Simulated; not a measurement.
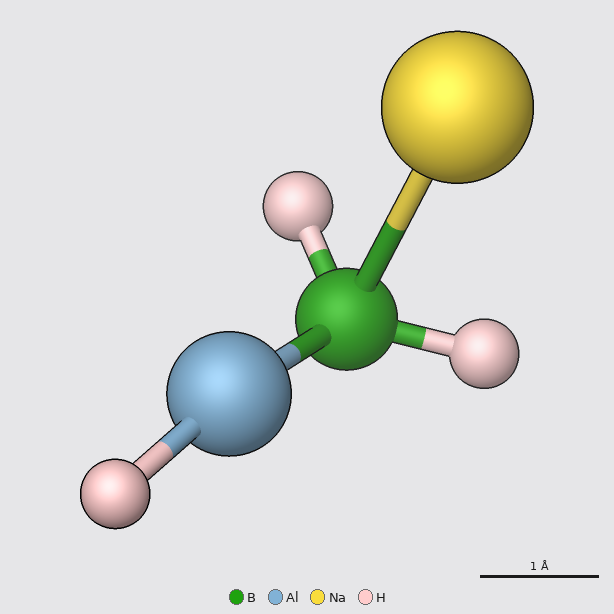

Every bond is drawn as one stick, whatever its order.

The geometry was computed by an optimisation with PBE0-D4/def2-TZVP. No frequency run is at hand to confirm it as a minimum.

What does the picture show?

It has 6 atoms: 1 aluminium, 1 boron, 3 hydrogen and 1 sodium (AlBH3Na). This geometry has Cs symmetry.

The parts below concern this one geometry. Atoms keep their numbers from picture to picture.

### Dipole moment

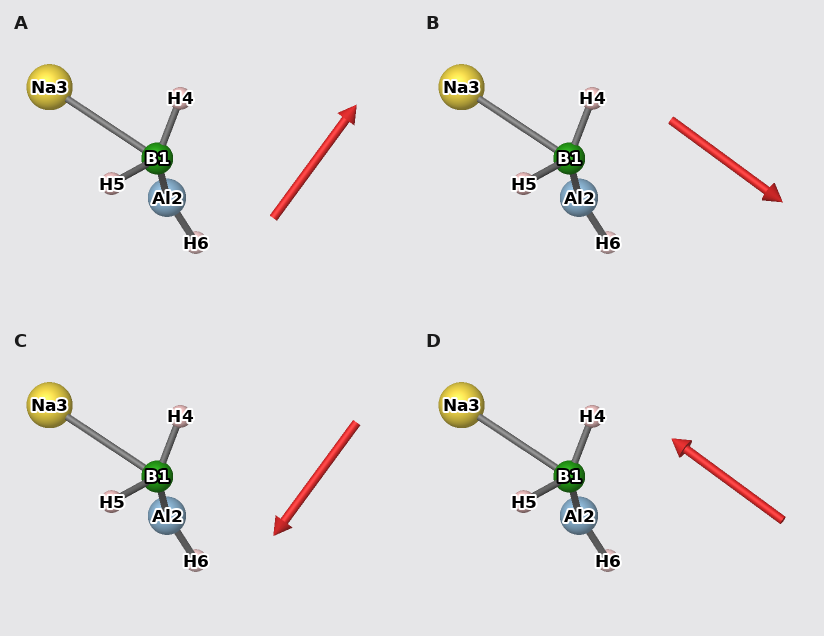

The same molecule four times, each with an arrow. No frequency run is at hand to confirm it as a minimum. Level of theory: RKS PBE0-D4/def2-TZVP.

Which arrow points along the dipole moment, from the negative to the positive end?

Answer. D. The dipole moment is 5.26 D; it points from the side of H6 to the side of Na3 (the outermost atoms at the two ends).

### Electronic properties

No frequency run is at hand to confirm it as a minimum. Level of theory: RKS PBE0-D4/def2-TZVPP.

Predict the main results.

- HOMO energy (Kohn–Sham orbital): −4.41 eV
- LUMO energy (Kohn–Sham orbital): −1.35 eV
- HOMO–LUMO gap: 3.06 eV

### Charges

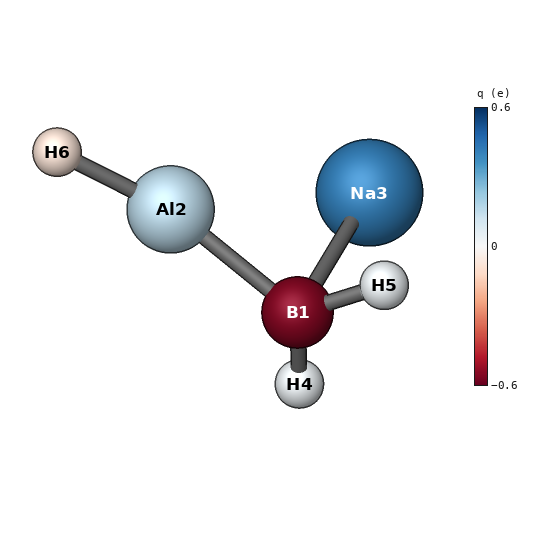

Atoms are coloured by their Mulliken charges. No frequency run is at hand to confirm it as a minimum. Method: RKS PBE0-D4/def2-TZVP.

List the Mulliken charges.

```tsv
atom	value (e)
B1	−0.55
Al2	0.16
Na3	0.41
H4	0.03
H5	0.03
H6	−0.08
```

Mulliken values depend strongly on the basis set and can even reverse the polarity of a bond.

Wall time of the runs with 6 atoms in the input: PBE0-D4/def2-TZVPP, 1.8 s; PBE0-D4/def2-TZVP, 14 s. They ran on 2 threads of Arm Neoverse V2. Launch command: `dft run in.yaml --threads 2 --pin off --events-out ev --progress --plain --max-ram 4352MiB`. This isn't a like-for-like benchmark. The hosts were shared, so the times are rough. The program was a development build.
